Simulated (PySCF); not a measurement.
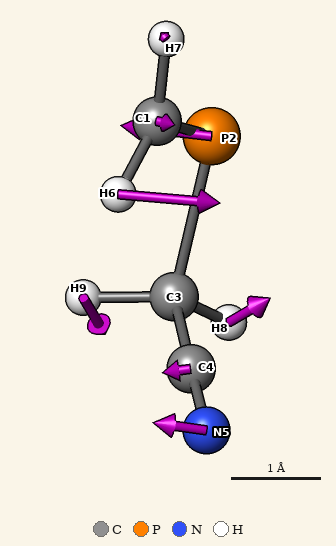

This is a relaxation of C3H4NP. The starting structure is drawn; purple arrows show the displacements, 2 times their true length. The two geometries are superimposed by the best rigid fit.

The picture is a ball-and-stick view, seen from a free direction.

The start comes from GFN2-xTB. Its atoms were then displaced at random by about 0.01 Å.

Method: PBE0-D3(BJ)/def2-SVP geometry optimisation, gas phase in PySCF 2.14.0, density-fitted response routines. 

### Describe the change and its energy.

The energy falls by 15.3 kJ/mol in 7 geometry steps. H6 moves most after the best rigid fit: 0.61 Å. Largest moves by element: H 0.61 Å, P 0.53 Å, N 0.32 Å, C 0.17 Å. Among the contacts that change: C3–C4 1.415 → 1.444 Å, C3–H9 1.076 → 1.103 Å, C1–H7 1.075 → 1.095 Å, P2–C3 1.913 → 1.893 Å. Bond angles that change, for instance: P2–C3–C4 110.2° → 115.9°, H8–C3–H9 109.4° → 106.4°, P2–C1–H7 120.5° → 117.9°. Among other motions, groups turn about P2–C3 by about 40°. Cost: 27 s on 1 thread of AMD EPYC 7R43 64-Core Processor, on a shared host.
